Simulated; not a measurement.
# What CsPbCl3 (model cell, started as cubic perovskite with Pb in the octahedra) distorts into, part 2 of 3

Aim: this structure of CsPbCl3 (model cell, started as cubic perovskite with Pb in the octahedra) is to be tested for unstable modes, and one is followed downhill.

DFT PBEsol, scalar-relativistic, plane waves, PAW.

So far. Step 4 (The mode frozen in, largest atomic shift 0.22 Å): The run ends at a pressure of 0.05 GPa, with forces up to 0.023 eV/Å.

## Step 5: Energy along the mode, all amplitudes (two of the runs are shown above)

An imaginary frequency means negative curvature, so the energy should fall and then rise again as anharmonic terms take over.

This step gave:

```yaml
depth_at_the_lowest_point_sampled: 0.948 meV/atom
largest_atomic_shift_at_that_point: 0.22 Å
```

Table of energy from the parent by largest atomic shift:

| largest atomic shift (Å) | energy from the parent (meV/atom) |
| --- | --- |
| 0.000 | 0 |
| 0.040 | -0.062 |
| 0.080 | -0.237 |
| 0.140 | -0.62 |
| 0.220 | -0.948 |
| 0.320 | 0.423 |
| 0.450 | 10.7 |

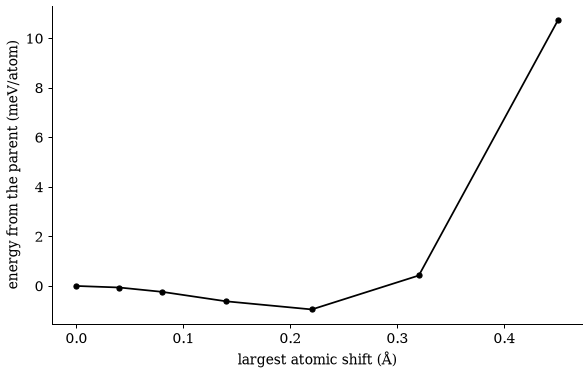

Energy from the parent, plotted against largest atomic shift.

Displacement at unit largest shift by atom:

| atom | x (Å) | y (Å) | z (Å) | size |
| --- | --- | --- | --- | --- |
| Cs1 | 0.000 | 0.549 | 0.549 | 0.776 |
| Pb2 | 0.000 | -0.094 | -0.094 | 0.133 |
| Cl3 | 0.000 | -0.707 | -0.091 | 0.713 |
| Cl4 | 0.000 | -0.091 | -0.707 | 0.713 |
| Cl5 | 0.000 | -0.707 | -0.707 | 1.000 |

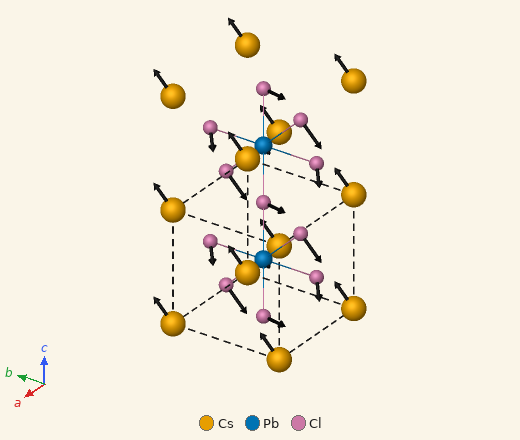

Displacement at unit largest shift as arrows, the longest 1.000 Å. 1×1×2 cells are drawn. Some periodic images of atoms are drawn too.

The lowest of the steps tried is at 0.22 Å, 0.948 meV/atom below the parent; the bottom of the well need not coincide with a step.

## Step 6: Relaxing from the distorted cell

Starting from the lowest point found, all atoms and the cell are let go, so that strain and other modes of the same symmetry can join in.

File input.yaml:

```yaml
crystal:
  lattice:
    - [5.6255042697, 0.0, 0.0]
    - [0.0, 5.6255042697, 0.0]
    - [0.0, 0.0, 5.6255042697]
  atoms:
    - { symbol: Cs, position: [0.0, 0.021453054, 0.021453054] }
    - { symbol: Pb, position: [0.5, 0.4963118546, 0.4963118546] }
    - { symbol: Cl, position: [0.5, 0.4723467472, -0.0035663888] }
    - { symbol: Cl, position: [0.5, -0.0035663888, 0.4723467472] }
    - { symbol: Cl, position: [0.0, 0.4723467472, 0.4723467472] }
kpoints:
  mp_grid: { grid: [4, 4, 4] }
hamiltonian:
  xc: pbesol
scf:
  occupations: { method: fixed }
output:
  forces: true
  stress: true
  eigenvalues: true
relax:
  adjacent_minimum: "off"
  f_tol: 0.002
  max_steps: 120
  cell: { stress_tol: 0.03 }
```

Launch:

```sh
$ dft run input.yaml --threads 8 --pin off --max-ram 14336MiB --backend cpu --events-out ev --progress --plain --runs-dir out
```

Numbers of over 12 decimals in the logs are rounded to 6 here.

What it wrote:

```text
[...]
Crystal: 5 atoms, lattice volume = 178.026 Å³
Basis set: ecut = 420 eV, 3431 PW (Γ), exchange–correlation on 80×80×80 points (8 copies of the dense FFT grid, shifted against one another)
Bands: 27, of which v1, the nominal top of the filled ones, is band 22 counted from 1 (21 counted from 0)
Symmetry: 4 space group operations
[...]
k-points: 21 of 64 (time reversal used)
[...]
SCF iter   1: F=—  HF=-20530.614135 eV  |F-HF|=—  |Δ(HF+E_count)|=         —  Δρ=2.98e-3  dr2=2.49e-2  ethr=1.77e-3  ⟨swp⟩=5.0  Hψ=2368  notcnv=0  defer=55
[...]
SCF iter   6: F=-20530.606138 eV  HF=-20530.606138 eV  |F-HF|=1.40e-8  |Δ(HF+E_count)|=   1.09e-6  Δρ=2.11e-6  dr2=1.24e-8  ethr=2.27e-10  ⟨swp⟩=13.4  Hψ=3597  notcnv=0
SCF 1 converged in 6 iterations: F = -20530.606138 eV  dr2 = 1.24e-8
[...]
relax step   1: F+E_penalty+E_count = -20530.60613838 eV  Δ(F+E_penalty+E_count) = +0.000e0 eV  max|allowed force component| = 1.609e-2 eV/Å  Δτ_max = 0.0000 Å  P = +0.047 GPa  Ω = 178.026 Å³  (6 SCF iters, dr2 threshold 1.00e-7 eV, accepted)
Crystal: 5 atoms, lattice volume = 178.330 Å³
[...]
iter 1 solved again at ethr=1.37e-6 eV; its pass at ethr=3.10e-3 eV (dr2=6.03e-4 eV) is discarded
[...]
SCF iter   5: F=-20530.607038 eV  HF=-20530.607038 eV  |F-HF|=2.31e-8  |Δ(HF+E_count)|=   3.06e-7  Δρ=2.73e-6  dr2=1.60e-8  ethr=1.16e-10  ⟨swp⟩=11.3  Hψ=3708  notcnv=0
SCF 2 converged in 5 iterations: F = -20530.607038 eV  dr2 = 1.60e-8
relax step   2: F+E_penalty+E_count = -20530.60703815 eV  Δ(F+E_penalty+E_count) = -8.998e-4 eV  max|allowed force component| = 9.192e-3 eV/Å  Δτ_max = 0.0120 Å  P = +0.024 GPa  Ω = 178.330 Å³  energy of the carried Pulay correction = -8.825e-6 eV  (5 SCF iters, dr2 threshold 5.11e-8 eV, accepted)
Crystal: 5 atoms, lattice volume = 178.739 Å³
Basis set: ecut = 420 eV, 3459 PW (Γ), exchange–correlation on 80×80×80 points (8 copies of the dense FFT grid, shifted against one another)
[...]
SCF iter   6: F=-20530.607926 eV  HF=-20530.607926 eV  |F-HF|=6.00e-9  |Δ(HF+E_count)|=   1.27e-7  Δρ=1.19e-6  dr2=2.93e-9  ethr=4.42e-11  ⟨swp⟩=12.0  Hψ=3427  notcnv=0
SCF 3 converged in 6 iterations: F = -20530.607926 eV  dr2 = 2.93e-9
relax step   3: F+E_penalty+E_count = -20530.60792599 eV  Δ(F+E_penalty+E_count) = -8.878e-4 eV  max|allowed force component| = 8.234e-3 eV/Å  Δτ_max = 0.0237 Å  P = -0.005 GPa  Ω = 178.739 Å³  energy of the carried Pulay correction = -2.066e-5 eV  (6 SCF iters, dr2 threshold 1.95e-8 eV, accepted)
[...]
relax step   4: F+E_penalty+E_count = -20530.60839799 eV  Δ(F+E_penalty+E_count) = -4.720e-4 eV  max|allowed force component| = 8.720e-3 eV/Å  Δτ_max = 0.0275 Å  P = +0.003 GPa  Ω = 178.861 Å³  energy of the carried Pulay correction = -2.421e-5 eV  (7 SCF iters, dr2 threshold 4.24e-9 eV, accepted)
[...]
relax step   5: F+E_penalty+E_count = -20530.60850509 eV  Δ(F+E_penalty+E_count) = -1.071e-4 eV  max|allowed force component| = 4.328e-3 eV/Å  Δτ_max = 0.0060 Å  P = -0.012 GPa  Ω = 178.976 Å³  energy of the carried Pulay correction = -2.754e-5 eV  (6 SCF iters, dr2 threshold 4.75e-9 eV, accepted)
[...]
relax step   6: F+E_penalty+E_count = -20530.60860473 eV  Δ(F+E_penalty+E_count) = -9.965e-5 eV  max|allowed force component| = 1.108e-3 eV/Å  Δτ_max = 0.0131 Å  P = -0.000 GPa  Ω = 178.978 Å³  energy of the carried Pulay correction = -2.757e-5 eV  (7 SCF iters, dr2 threshold 1.17e-9 eV, accepted)
[...]
relax step   7: F+E_penalty+E_count = -20530.60861152 eV  Δ(F+E_penalty+E_count) = -6.785e-6 eV  max|allowed force component| = 7.618e-4 eV/Å  Δτ_max = 0.0050 Å  P = -0.001 GPa  Ω = 179.005 Å³  energy of the carried Pulay correction = -2.837e-5 eV  (7 SCF iters, accepted)
[...]
SCF iter   1: F=—  HF=-20530.608640 eV  |F-HF|=—  |Δ(HF+E_count)|=         —  Δρ=1.13e-5  dr2=1.53e-8  ethr=1.32e-7  ⟨swp⟩=3.1  Hψ=4025  notcnv=0  defer=62
eigensolver tolerance schedule: the retry pair's looser diagonalisation over-reported the residual by 3791.15 of it (diagonalisation noise at 0.19 of the residual, at the tolerance the schedule requests for it); recorded, not acted on — ethr = c·dr2/N_el stays at c = 1.0e-1
[...]
SCF iter   2: F=—  HF=-20530.608643 eV  |F-HF|=—  |Δ(HF+E_count)|=   2.49e-6  Δρ=5.69e-6  dr2=3.35e-9  ethr=3.49e-11  ⟨swp⟩=2.9  Hψ=1162  notcnv=0  defer=56
[...]
SCF iter   4: F=-20530.608644 eV  HF=-20530.608644 eV  |F-HF|=2.55e-11  |Δ(HF+E_count)|=   3.64e-8  Δρ=4.31e-8  dr2=1.34e-12  ethr=1.00e-12  ⟨swp⟩=14.1  Hψ=4303  notcnv=0
SCF 8 converged in 4 iterations: F = -20530.608644 eV  dr2 = 1.34e-12
relax step   8: F+E_penalty+E_count = -20530.60864426 eV  Δ(F+E_penalty+E_count) = -3.274e-5 eV  max|allowed force component| = 7.611e-4 eV/Å  Δτ_max = 0.0000 Å  P = -0.001 GPa  Ω = 179.005 Å³  stress off target by 5.09e-3 GPa  SCF on the basis re-selected at this cell (its energy is not comparable with the rows above)  (4 SCF iters)
basis re-selected at this cell: Δ(F+E_penalty+E_count) = -3.274e-5 eV, ΔP = +0.000 GPa vs the last step (what re-selecting the basis moved, of the pressure what is left beyond the Pulay correction that the steps carried, after the strain that the cell walked since its last selection, with what the two solves' SCF thresholds leave and, on support functions, any second-order correction that the steps lacked; it is no m [...]
SCF converged after 4 iterations
Free energy (F): -20530.608644 eV
[...]
Internal energy: -20530.608644 eV  (E = F + TS)
E sigma→0 (E₀):  -20530.608644 eV
Fermi energy:    3.619398 eV
[...]
--- Forces (eV/Å), atoms counted from 1 ---
  atom   1  Cs    -0.00000000     0.00007914     0.00007914
  atom   2  Pb    -0.00000000     0.00035770     0.00035770
  atom   3  Cl     0.00000000     0.00017727    -0.00076111
  atom   4  Cl     0.00000000    -0.00076111     0.00017727
  atom   5  Cl     0.00000000     0.00014702     0.00014702
  max |Σ_I F_I| component: 2.08e-8 eV/Å
--- Stress (GPa, compression-positive) ---
        0.000383       0.000000      -0.000000
        0.000000      -0.001908      -0.003186
       -0.000000      -0.003186      -0.001908
  P = ⅓ Tr σ = -0.0011 GPa (-0.011 kbar)
--- Band table (eV; the first three rows and the last of 21) ---
  k-point 0: bands = [... 18 lower, 1.2464, 1.3401, 1.3552, 1.3912, 7.1025, 8.1968, 8.2511, 8.9211, ... 1 higher]
  k-point 1: bands = [... 18 lower, 1.2212, 1.3018, 1.3079, 1.4738, 7.5670, 8.2372, 8.5808, 8.6794, ... 1 higher]
  k-point 2: bands = [... 18 lower, 1.2144, 1.2478, 1.2797, 2.1182, 6.6781, 8.4788, 8.9352, 8.9968, ... 1 higher]
  k-point 20: bands = [... 18 lower, 1.6262, 1.6550, 1.6787, 3.6194, 5.6273, 5.6356, 5.7399, 8.8249, ... 1 higher]
--- Relaxed structure (7 steps of the walk, 7 accepted, 1 SCFs on fresh bases) ---
  F+E_penalty+E_count = -20530.60864426 eV   max|allowed force component| = 7.611e-4 eV/Å   (the final SCF, on the basis selected at the relaxed cell)
  cell:  # Å, volume = 179.0052 Å³
    - [5.632939, 0, 0]
    - [0, 5.637358, 0.038889]
    - [0, 0.038889, 5.637358]
  atoms:
    - { symbol: Cs, position: [0, 0.032128, 0.032128] }
    - { symbol: Pb, position: [0.500000, 0.492723, 0.492723] }
    - { symbol: Cl, position: [0.500000, 0.463072, -0.00782208] }
    - { symbol: Cl, position: [0.500000, -0.00782208, 0.463072] }
    - { symbol: Cl, position: [0, 0.478791, 0.478791] }
```

Run time: 21 s. Hardware: 8 threads of AMD EPYC 7R43, shared host; peak memory 0.68 GiB; 2 min of CPU time.

Step by step:

| step | energy less that of the first step (eV) | largest force component (eV/Å) | pressure (GPa) | volume (Å³) |
| --- | --- | --- | --- | --- |
| 1 | 0.0000 | 0.0161 | 0.05 | 178.03 |
| 2 | -0.0009 | 0.0092 | 0.02 | 178.33 |
| 3 | -0.0018 | 0.0082 | 0.00 | 178.74 |
| 4 | -0.0023 | 0.0087 | 0.00 | 178.86 |
| 5 | -0.0024 | 0.0043 | -0.01 | 178.98 |
| 6 | -0.0025 | 0.0011 | 0.00 | 178.98 |
| 7 | -0.0025 | 0.0008 | 0.00 | 179.01 |
| 8* | -0.0025 | 0.0008 | 0.00 | 179.01 |

Relaxation steps marked * repeat the geometry before them on a plane-wave basis chosen anew for their cell, so energy and pressure can jump there.

The run keeps the 4 symmetry operations that it works with, so distortions that break them were not tested.

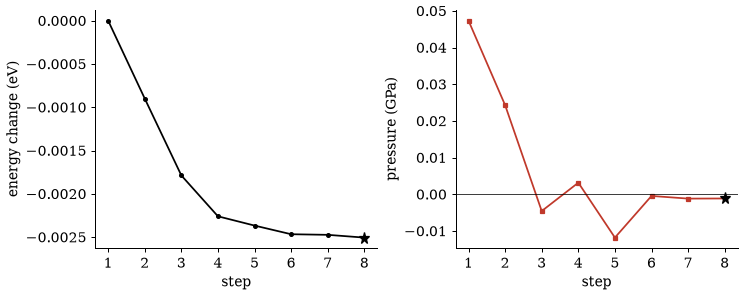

Energy and pressure along the relaxation. Stars mark steps on a basis chosen anew.

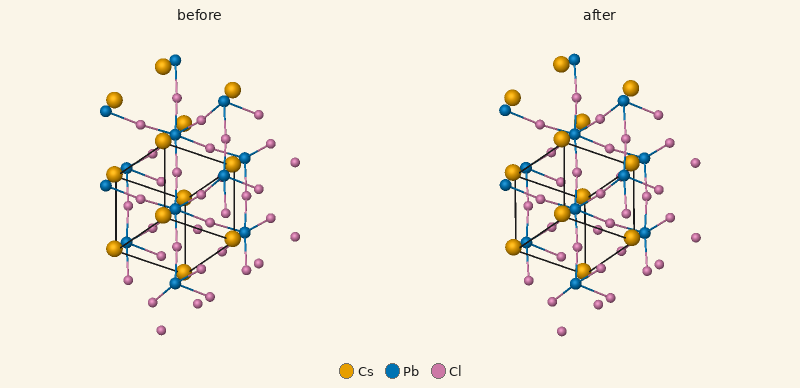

Before and after, at one scale.

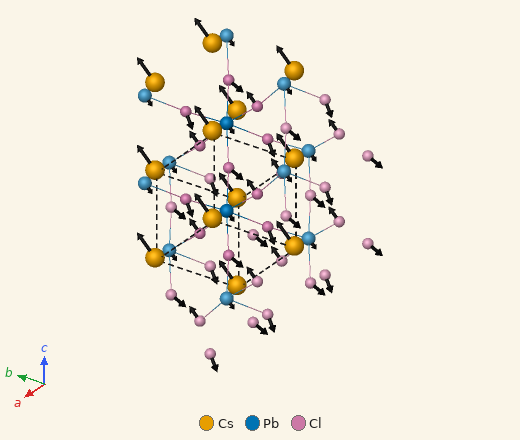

Displacements in the relaxation, exaggerated, measured against the changing cell; the longest in the cell stands for 0.09 Å. 1×1×2 cells are drawn. Some periodic images of atoms are drawn too.

| conventional cell, symmetrised | before | after | change |
| --- | --- | --- | --- |
| a (Å) | 5.626 | 5.633 | +0.1 % |
| b (Å) | 7.956 | 7.917 | -0.5 % |
| c (Å) | 7.956 | 8.027 | +0.9 % |
| volume (Å³/atom) | 35.61 | 35.80 | +0.5 % |

The atoms that moved most (Å, as changes of fractional coordinates times the final cell):

| atom | dx | dy | dz | length |
| --- | --- | --- | --- | --- |
| Cs1 | 0.000 | 0.061 | 0.061 | 0.086 |
| Cl4 | 0.000 | -0.024 | -0.052 | 0.058 |
| Cl3 | 0.000 | -0.052 | -0.024 | 0.058 |
| Cl5 | 0.000 | 0.037 | 0.037 | 0.052 |
| Pb2 | 0.000 | -0.020 | -0.020 | 0.029 |

Final coordinates:

```xyz
5
Lattice="5.6329 0.0000 0.0000 0.0000 5.6374 0.0389 0.0000 0.0389 5.6374" Properties=species:S:1:pos:R:3 pbc="T T T"
Cs    0.0000    0.1824    0.1824
Pb    2.8165    2.7968    2.7968
Cl    2.8165    2.6102   -0.0261
Cl    2.8165   -0.0261    2.6102
Cl    0.0000    2.7177    2.7177
```

This step gave:

| Property | Result |
| --- | --- |
| pressure | -0.001144 GPa |
| gap on the k-mesh | 2.008 eV |
| volume per atom | 35.80 Å³ |

The distorted start has space group Amm2; the relaxation ends in Amm2.

(Continued in part 3 of 3.)

[Logs are printed without paths, hosts, clocks, repeated set-up lines and the standing remarks that a program may print on its own settings, such as how far it seeks lower states.]

[Hosts, paths, dates, database ids (printed as entryN), source tags and the programs' standing remarks are cut or masked in the printed files.]
